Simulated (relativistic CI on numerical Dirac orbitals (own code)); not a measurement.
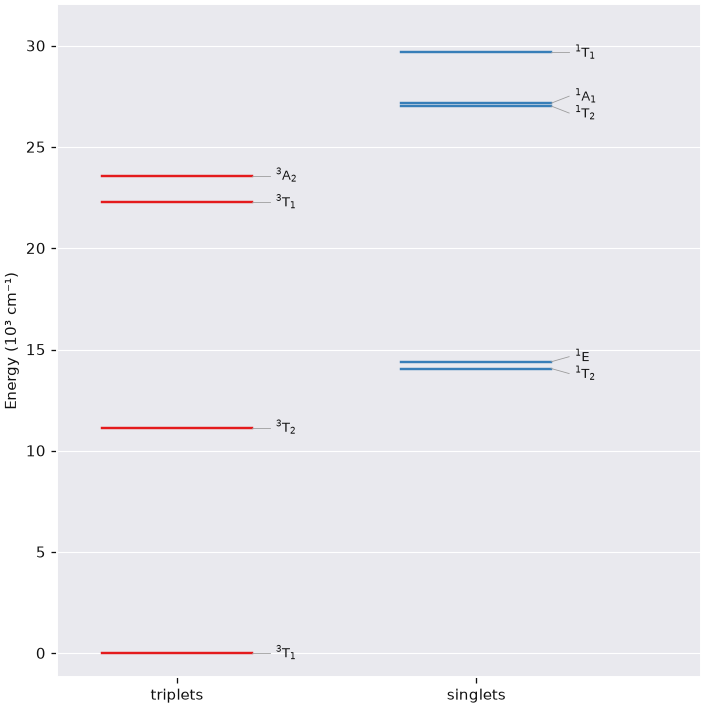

Terms of d² with B = 830 and C = 4,290 cm⁻¹ in a field of Oh symmetry with 10Dq = 12,450 cm⁻¹. Parametric ligand-field model of a d shell (Racah B and C, crystal field, no spin-orbit coupling), computed by exact diagonalisation.

### What absorption bands follow from this ladder?

The ground term is ³T₁, with 0.1 electrons in the e pair. Lowest spin-allowed bands: ³T₂ at 11,100 cm⁻¹, ³T₁ at 22,300 cm⁻¹ and ³A₂ at 23,600 cm⁻¹. Lowest spin-forbidden terms: ¹T₂ at 14,100 cm⁻¹ and ¹E at 14,400 cm⁻¹.
